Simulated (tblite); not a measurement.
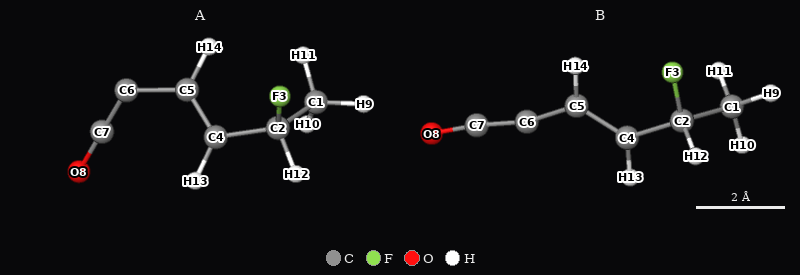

Two geometries of C$_{6}$H$_{6}$FO (multiplicity 2), drawn at one scale. One is the start of a relaxation, the other its converged end. The picture is a ball-and-stick view, seen at a tilt.

Theory: GFN2-xTB geometry optimisation, gas phase (tblite 0.8.0). 

Question: Which of the two is the end point?

Answer: Structure B is the relaxed one. After 112 geometry steps the energy has fallen by 23.0 kcal/mol. The atom that moves furthest after the best rigid fit is O8 (1.39 Å). Largest moves by element: O 1.39 Å, H 1.20 Å, C 0.73 Å, F 0.70 Å. Some distances before and after: C5–C6 1.451 → 1.374 Å, C7–O8 1.229 → 1.179 Å, C4–C5 1.315 → 1.358 Å, C2–H12 1.141 → 1.102 Å. Among the angles between lasting bonds that change: C5–C6–C7 125.4° → 166.6°, C2–C4–C5 116.3° → 124.2°, C2–C4–H13 122.0° → 115.3°. Groups turn about C2–C4 by about 60°.

The GFN2-xTB geometry optimisation behind this (14 atoms in its input) took 0.66 s (wall time) on one thread of Arm Neoverse V1, with a peak memory of 0.18 GiB. The host was shared, so the time is rough.
